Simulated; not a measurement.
Input

```
crystal:
  periodic: [false, false, false]
  atoms:
    - {symbol: Si, position_ang: [-2.311264, 2.257008, -1.021915]}
    - {symbol: H, position_ang: [0.301611, -0.718252, -1.853594]}
    - {symbol: Cl, position_ang: [-0.678953, 2.719752, -2.134165]}
    - {symbol: Cl, position_ang: [-3.558272, 3.846051, -1.014712]}
    - {symbol: Cl, position_ang: [-3.226708, 0.650470, -1.868080]}
    - {symbol: Sn, position_ang: [0.813619, -0.830913, -0.220819]}
    - {symbol: O, position_ang: [-1.907004, 1.937903, 0.507917]}
    - {symbol: C, position_ang: [1.783999, 0.977595, 0.389597]}
    - {symbol: C, position_ang: [-0.922420, -1.158353, 1.023286]}
    - {symbol: C, position_ang: [2.137595, -2.498256, 0.014147]}
    - {symbol: H, position_ang: [-1.734241, 1.024628, 0.758716]}
    - {symbol: H, position_ang: [2.599257, 1.217758, -0.293557]}
    - {symbol: H, position_ang: [1.075734, 1.806199, 0.393521]}
    - {symbol: H, position_ang: [2.191995, 0.855098, 1.394021]}
    - {symbol: H, position_ang: [-0.909421, -0.503946, 1.899274]}
    - {symbol: H, position_ang: [-1.852019, -1.023813, 0.465072]}
    - {symbol: H, position_ang: [-0.915602, -2.185816, 1.390176]}
    - {symbol: H, position_ang: [2.441481, -2.587716, 1.058073]}
    - {symbol: H, position_ang: [1.641332, -3.421241, -0.287844]}
    - {symbol: H, position_ang: [3.029181, -2.364256, -0.599313]}
basis:
  gaussian: {orbitals: def2-TZVPP}
hamiltonian: {xc: pbe0, dispersion: d4}
output: {orbitals: {seedname: orbitals}}
```

Command:

```sh
dft run in.yaml --threads 11 --pin off --events-out ev --progress --plain --max-ram 174080MiB --backend cuda --devices 0, --max-vram 75GiB
```

The product side of a reaction path; geometry: PBE0-D4/def2-TZVP; core potentials replace the inner electrons of Sn.

Theory: RKS PBE0-D4/def2-TZVPP.

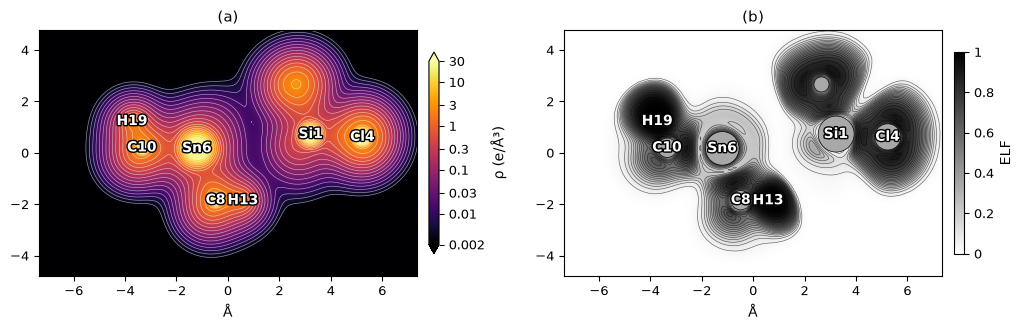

Cl3HOSi···C3H10Sn. (a) electron density; (b) electron localisation function on the plane of atoms Sn6, C10 and H19. Grey discs cover the atomic cores in the ELF map.

Q: Interpret the plot.

A: The plane passes through Si, Cl, Sn, C and H nuclei.
Si–Cl (2.02 Å): the density is about 0.98 e/Å³ at the midpoint; the ELF peaks at about 0.90 between the atoms; a shared but strongly polarised pair.
C–Sn (2.14 Å): the density is about 0.72 e/Å³ at the midpoint; the ELF peaks at about 0.90 in the valence shell of C, 0.7 Å from its nucleus, and drops to about 0.20 between the two atoms.
C–H (1.09 Å): ρ is about 2 e/Å³ halfway; the ELF climbs to about 1 towards the hydrogen, as it does in any bond to H; a covalent bond by its length.
The ELF also peaks beside Cl4 and Cl5, away from the bonds: lone-pair regions.

Time and hardware: the PBE0-D4/def2-TZVPP run behind this (20 atoms in its input) needed 2.7 s on one NVIDIA H100 GPU, with 11 threads of AMD EPYC 7R13. The host was shared, so the time is rough. The program was a development build.
